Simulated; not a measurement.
```yaml
atoms:
  - { symbol: Zn, position_ang: [0.4308, 0.4800, 1.4958] }
  - { symbol: C, position_ang: [0.4441, 0.4905, 3.4456] }
  - { symbol: H, position_ang: [0.6542, -0.5200, 3.8550] }
  - { symbol: H, position_ang: [-0.5335, 0.8201, 3.8561] }
  - { symbol: H, position_ang: [1.2208, 1.1785, 3.8410] }
  - { symbol: C, position_ang: [0.4187, 0.4710, -0.4629] }
  - { symbol: C, position_ang: [-0.5109, -0.5711, -1.1073] }
  - { symbol: C, position_ang: [-0.4916, -0.5455, -2.6390] }
  - { symbol: H, position_ang: [1.4635, 0.3143, -0.8185] }
  - { symbol: H, position_ang: [0.1417, 1.4915, -0.8157] }
  - { symbol: H, position_ang: [-1.5568, -0.4175, -0.7576] }
  - { symbol: H, position_ang: [-0.2366, -1.5931, -0.7607] }
  - { symbol: H, position_ang: [0.5301, -0.7405, -3.0282] }
  - { symbol: H, position_ang: [-1.1703, -1.3062, -3.0787] }
  - { symbol: H, position_ang: [-0.8041, 0.4479, -3.0250] }
```

Geometry: PBE-D4/def2-SVP.

Level of theory: RKS PBE0-D4/def2-TZVP.

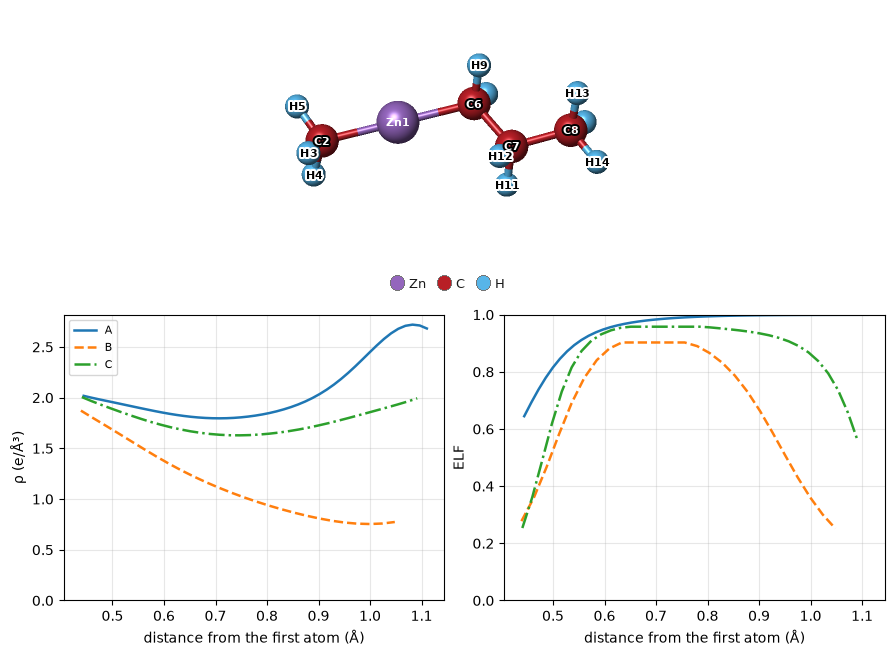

C4H10Zn (ZnMe(nPr)). Total electron density and electron localisation function along straight lines between neighbouring atoms. The curves leave out the atomic cores. The structure is drawn too.

Q: Which curve belongs to which contact (C–C, C–H and C–Zn)? The first atom named is at distance zero.

A: Curve A: C–H (1.11 Å): the density is about 1.9 e/Å³ at the midpoint; the ELF climbs to about 1 towards the hydrogen, as it does in any bond to H (an ordinary covalent bond to hydrogen). Curve B: C–Zn (1.95 Å): the density is about 0.76 e/Å³ at the midpoint; the ELF peaks at about 0.90 in the valence shell of C, 0.6 Å from its nucleus, and is about 0.45 at the midpoint. Curve C: C–C (1.53 Å): the density is about 1.6 e/Å³ at the midpoint; the ELF peaks at about 0.95 between the atoms, as expected for localised, covalent bonding.

The PBE0-D4/def2-TZVP single point behind this (15 atoms in its input) took 1.8 s of wall time on 4 threads of Intel Xeon 6975P-C. Command: `dft run in.yaml --threads 4 --pin off --events-out ev --progress --plain --max-ram 8704MiB`. The host was shared with other jobs. The program was a development build.
